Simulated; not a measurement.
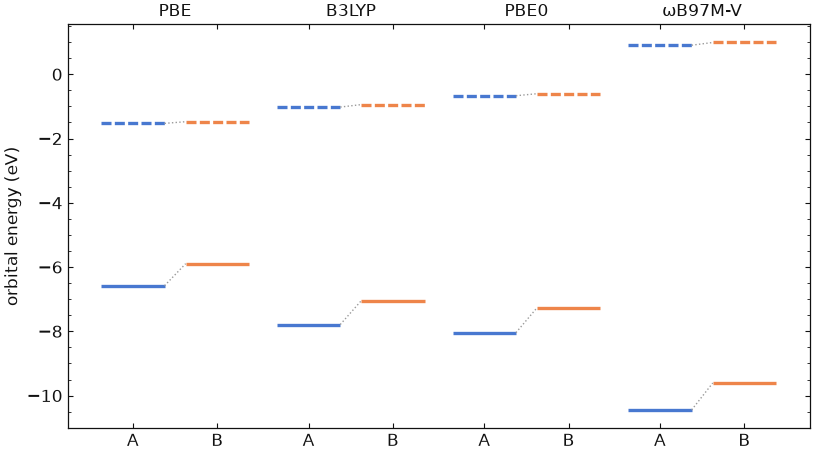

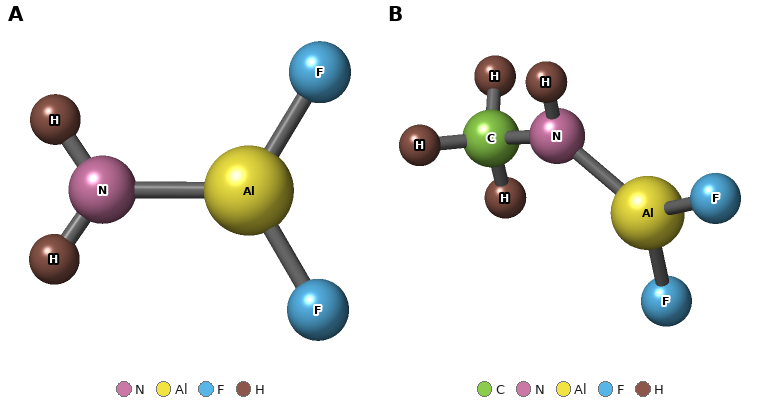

One change: A, AlNH₂F₂ (SMILES [NH2][Al]([F])[F]), becomes B, CH₄AlF₂N (SMILES C[NH][Al]([F])[F]). H on N is replaced by CH₃. HOMO (solid) and LUMO (dashed) computed in def2-TZVPP at PBE0-D4/def2-TZVP geometries, both minima by their frequencies, gas phase. Empty levels above zero depend strongly on the basis.

> What does the change do to HOMO and LUMO?

PBE: the HOMO rises by 0.68 eV, the LUMO rises by 0.05 eV, and the separation goes from 5.05 to 4.42 eV. B3LYP: the HOMO rises by 0.75 eV, the LUMO rises by 0.08 eV, and the separation goes from 6.77 to 6.10 eV. PBE0: the HOMO rises by 0.78 eV, the LUMO rises by 0.06 eV, and the separation goes from 7.37 to 6.66 eV. ωB97M-V: the HOMO rises by 0.84 eV, the LUMO rises by 0.09 eV, and the separation goes from 11.35 to 10.60 eV.

> Do the functionals agree on the effect?

They agree on the direction for both levels; the HOMO shift lies between 0.68 and 0.84 eV and the LUMO shift between 0.05 and 0.09 eV, while the separations themselves differ by up to 6.3 eV between functionals.

Known limits of this run: one conformer of each flexible molecule.
